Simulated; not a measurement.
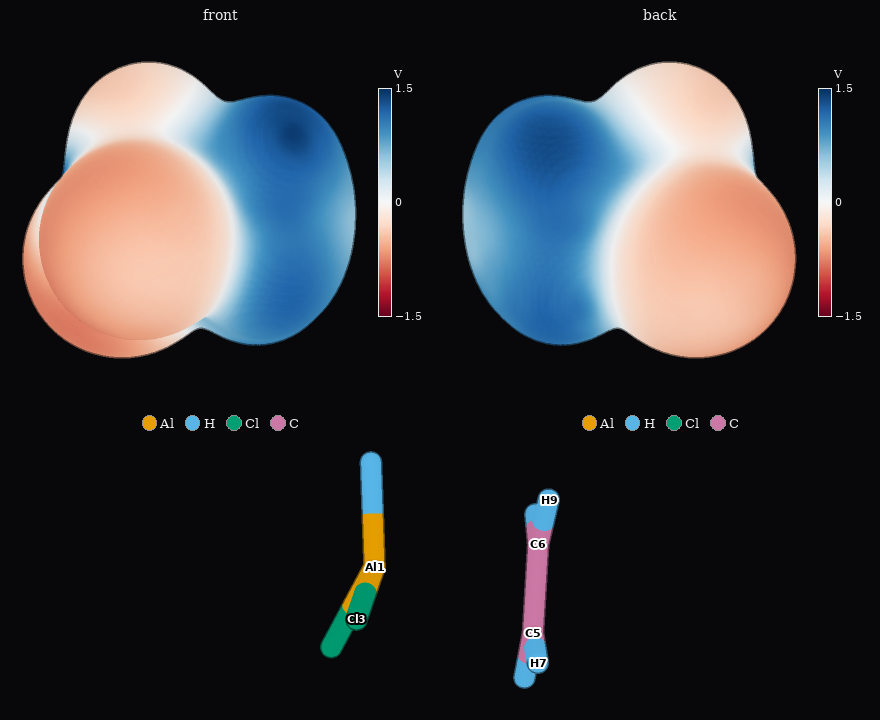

AlCl2H···C2H4. The electrostatic potential painted on the density surface at 0.001 e/bohr³, seen from the front and from behind; red is negative and blue positive. The bare structure is drawn below in the same view.

The reactant side of a reaction path; geometry: PBE0-D4/def2-TZVP.

Theory: RKS PBE0-D4/def2-TZVPP.

```xyz
10

Al    0.1744   -1.3376    0.3076
H     1.6913   -1.5423   -0.0554
Cl   -1.2777   -2.1321   -1.0058
Cl   -0.3538   -1.2364    2.3510
C    -0.6868    1.0575   -0.0961
C     0.6068    1.0059   -0.4307
H    -1.4662    0.8559   -0.8219
H    -1.0000    1.3130    0.9096
H     0.9232    0.7794   -1.4437
H     1.3887    1.2367    0.2856
```

Which sites attract a positive test charge, and which a negative one?

Answer. A positive charge is drawn to the negative regions and a negative charge to the positive ones. The most negative region (about −0.8 V) lies over Cl3 and Cl4, the most positive (about +1.4 V) over Al1, H9 and H10.

Run time: the PBE0-D4/def2-TZVPP run behind this (10 atoms in its input) needed 2.5 s of wall time on 4 threads of Intel Xeon Platinum 8488C. Launch command: `dft run in.yaml --threads 4 --pin off --events-out ev --progress --plain --max-ram 9574MiB`. The host was shared, so the time is rough. The program was a development build.
